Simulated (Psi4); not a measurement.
# C2HBF (SMILES C#C[B]F) at UB2PLYP/cc-pVDZ (density fitting for correlation, ints tolerance 1e-06, sweep point 3)

What is the vertical doublet–quartet gap of C2HBF at UB2PLYP/cc-pVDZ (density fitting for correlation, ints tolerance 1e-06, sweep point 3)? 

The results are computed with Psi4 1.11.

4 further runs of the same task are left out: 4 set aside as unsound or not needed.

## 1. The structure to begin with

The species is C2HBF (5 atoms), meant as a doublet with charge 0. As SMILES, `C#C[B]F`. The shape is that of a GFN2-xTB optimisation.

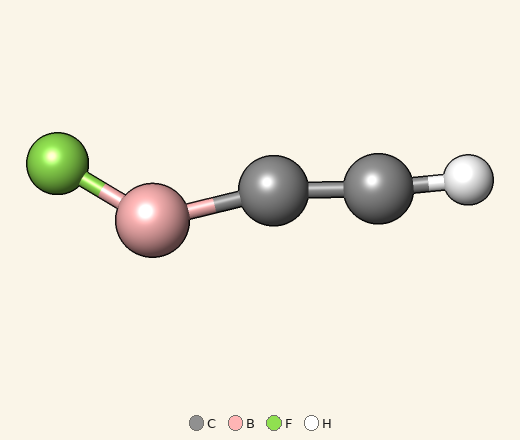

Viewed from a chosen angle; carbon grey, boron pink, fluorine green, hydrogen white.

## 2. A single-point energy at UB2PLYP/cc-pVDZ (density fitting for correlation, ints tolerance 1e-06, sweep point 3)

The input, job.dat:

```
memory 1.6 GB

molecule mol {
  0 2
  C      0.474210     1.182570    -0.300500
  C      0.054740     0.071670    -0.013790
  B     -0.121090    -1.312180     0.405000
  F     -1.161060    -2.103920     0.468170
  H      0.753200     2.161860    -0.558870
  units angstrom
  symmetry c1
}

set {
  reference uks
  puream true
  scf_type direct
  dft_radial_points 99
  dft_spherical_points 590
  num_frozen_docc 4
  ints_tolerance 1e-06
  maxiter 100
}

result, w = energy('b2plyp/cc-pVDZ', return_wfn=True)
```

On the command line:

```console
$ psi4 job.dat job.out -n 1
```

job.out:

```text
[...]
  Running in c1 symmetry.
[...]
  Nuclear repulsion =   75.665677248031173
[...]
  Multiplicity = 2
[...]
  Nalpha       = 14
  Nbeta        = 13
[...]
    Number of basis functions: 61
[...]
   @DF-UKS iter   1:  -200.90975478381483   -7.21956e-01   8.42227e-03 ADIIS/DIIS
[...]
   @UKS iter  16:  -201.08133777090558   -3.22282e-09   4.21437e-07 DIIS
[...]
   @S^2 Observed:                7.689886290E-01
[...]
    Orbital Energies [Eh]
    ---------------------
    Alpha Occupied:
       1A    -25.401989     2A    -10.668995     3A    -10.634515
       4A     -7.205527     5A     -1.409933     6A     -0.892152
       7A     -0.701216     8A     -0.651983     9A     -0.599737
      10A     -0.565362    11A     -0.561656    12A     -0.379573
      13A     -0.365272    14A     -0.252324
    Alpha Virtual:
      15A     -0.021787    16A      0.070607    17A      0.125709
      18A      0.164951    19A      0.208927    20A      0.224349
      21A      0.344453    22A      0.353693    23A      0.375211
      24A      0.441541    25A      0.551462    26A      0.559806
[...]
  @UKS Final Energy:  -201.08133777090558
   => Energetics <=
    Nuclear Repulsion Energy =             75.6656772480311730
    One-Electron Energy =                -424.4348825512505528
    Two-Electron Energy =                 159.9805551921210736
    DFT Exchange-Correlation Energy =     -12.2926876598072585
    Empirical Dispersion Energy =           0.0000000000000000
    VV10 Nonlocal Energy =                  0.0000000000000000
    Total Energy =                       -201.0813377709055771
[...]
 Multipole Moments:
 ------------------------------------------------------------------------------------
     Multipole            Electronic (a.u.)      Nuclear  (a.u.)        Total (a.u.)
 ------------------------------------------------------------------------------------
 L = 1.  Multiply by 2.5417464519 to convert [e a0] to [Debye]
 Dipole X            :         -1.4368541            1.6328417            0.1959877
 Dipole Y            :         -3.9561556            4.6141877            0.6580321
 Dipole Z            :          1.0190800           -1.1945097           -0.1754297
 Magnitude           :                                                    0.7086557
[...]
```

Run time: 20 s. Hardware: 1 thread of Intel Xeon at 2.70GHz, shared host; peak memory 0.67 GiB.

## 3. The quartet at the same level

The input, c2hbf.inp:

```
memory 1600 MB

molecule system {
  0 4
  C      0.474210     1.182570    -0.300500
  C      0.054740     0.071670    -0.013790
  B     -0.121090    -1.312180     0.405000
  F     -1.161060    -2.103920     0.468170
  H      0.753200     2.161860    -0.558870
  symmetry c1
}

set {
  basis                cc-pVDZ
  reference            uks
  puream               true
  scf_type             direct
  dft_radial_points    99
  dft_spherical_points 590
  num_frozen_docc      4
  ints_tolerance       1e-06
  maxiter              100
}

energy('b2plyp')
```

On the command line:

```console
$ psi4 -n 1 c2hbf.inp c2hbf.out
```

c2hbf.out:

```text
[...]
  Running in c1 symmetry.
[...]
  Nuclear repulsion =   75.665677248031173
[...]
  Multiplicity = 4
[...]
  Nalpha       = 15
  Nbeta        = 12
[...]
    Number of basis functions: 61
[...]
   @DF-UKS iter   1:  -200.83037388161048   -6.42575e-01   6.49874e-03 DIIS/ADIIS
[...]
   @UKS iter  19:  -200.92848424925762   -2.95543e-09   2.72946e-07 DIIS
[...]
   @S^2 Observed:                3.774320936E+00
[...]
    Orbital Energies [Eh]
    ---------------------
    Alpha Occupied:
       1A    -25.371289     2A    -10.704807     3A    -10.688759
       4A     -7.161232     5A     -1.382887     6A     -0.969413
       7A     -0.721947     8A     -0.647087     9A     -0.601535
      10A     -0.552402    11A     -0.547216    12A     -0.461928
      13A     -0.439486    14A     -0.245694    15A     -0.193798
    Alpha Virtual:
      16A      0.026602    17A      0.113185    18A      0.125854
      19A      0.205358    20A      0.217034    21A      0.340043
      22A      0.351790    23A      0.365267    24A      0.423674
      25A      0.512983    26A      0.522358    27A      0.591895
[...]
  @UKS Final Energy:  -200.92848424925762
   => Energetics <=
    Nuclear Repulsion Energy =             75.6656772480311730
    One-Electron Energy =                -424.2191476910342089
    Two-Electron Energy =                 159.9321827078429692
    DFT Exchange-Correlation Energy =     -12.3071965140975337
    Empirical Dispersion Energy =           0.0000000000000000
    VV10 Nonlocal Energy =                  0.0000000000000000
    Total Energy =                       -200.9284842492576217
[...]
 Multipole Moments:
 ------------------------------------------------------------------------------------
     Multipole            Electronic (a.u.)      Nuclear  (a.u.)        Total (a.u.)
 ------------------------------------------------------------------------------------
 L = 1.  Multiply by 2.5417464519 to convert [e a0] to [Debye]
 Dipole X            :         -1.3135324            1.6328417            0.3193094
 Dipole Y            :         -3.4914397            4.6141877            1.1227480
 Dipole Z            :          0.8920066           -1.1945097           -0.3025030
 Magnitude           :                                                    1.2058315
[...]
```

Run time: 20 s. Hardware: 1 thread of Intel Xeon at 2.70GHz, shared host; peak memory 0.67 GiB.

## 4. Summary of results

Level: UB2PLYP/cc-pVDZ (density fitting for correlation, ints tolerance 1e-06, sweep point 3), 4 core orbitals frozen.

| quantity | value |
| --- | --- |
| doublet: total energy | -201.24542 Eh |
| doublet: HOMO energy (SCF part's orbitals) (highest over α and β) | -6.87 eV |
| doublet: LUMO energy (SCF part's orbitals) (lowest over α and β) | -0.59 eV |
| doublet: ⟨S²⟩ | 0.769 |
| quartet: total energy | -201.07490 Eh |
| quartet: HOMO energy (SCF part's orbitals) (highest over α and β) | -5.27 eV |
| quartet: LUMO energy (SCF part's orbitals) (lowest over α and β) | -4.33 eV |
| quartet: ⟨S²⟩ | 3.774 |
| vertical energy of the quartet above the doublet | 4.640 eV |

**Reading.** At this shape the quartet lies 4.64 eV (107 kcal/mol) above the doublet.
